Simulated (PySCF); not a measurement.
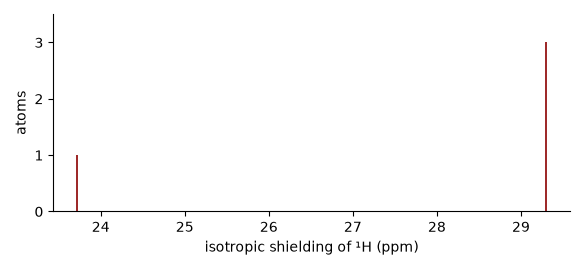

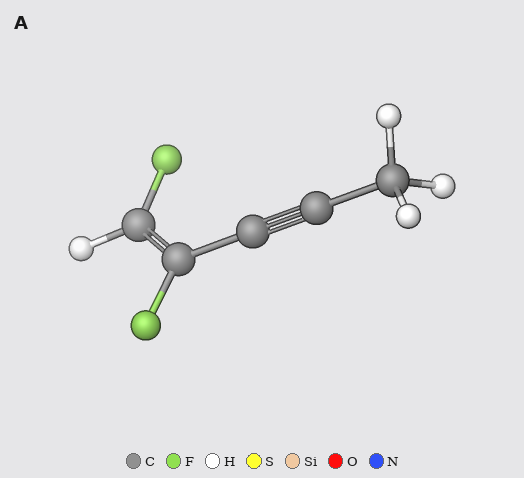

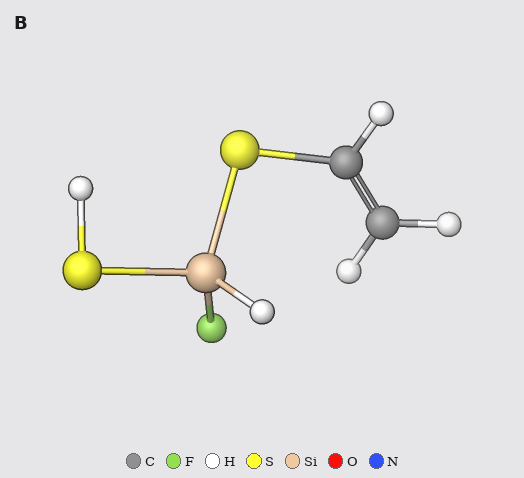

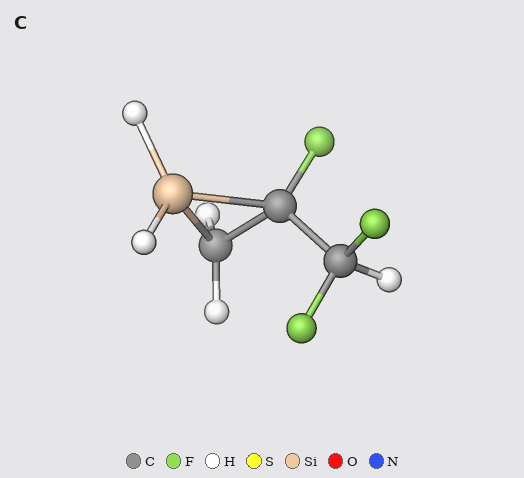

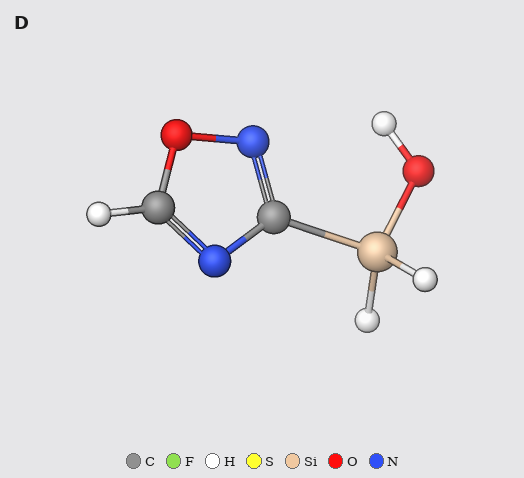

The sticks are computed shieldings of one of the molecules, for one fixed geometry (PBE0-D3(BJ)/def2-SVP) without averaging over rotations. Low shielding means a high chemical shift. Method: GIAO LC-wPBE/pcSseg-1 NMR shielding, non-relativistic, gas phase (PySCF 2.14.0).

### Which molecule gives this pattern?

A, `CC#C/C(F)=C\F`. Its 4 H atoms give lines at 23.71, 29.30 (3 atoms) ppm.

Timing: 4 timed runs behind this (LC-wPBE/pcSseg-1 NMR shielding; inputs of 11 to 12 atoms) needed 12 to 41 s of wall time each, on one thread of various AMD EPYC and Intel Xeon processors. The hosts were shared with other jobs.
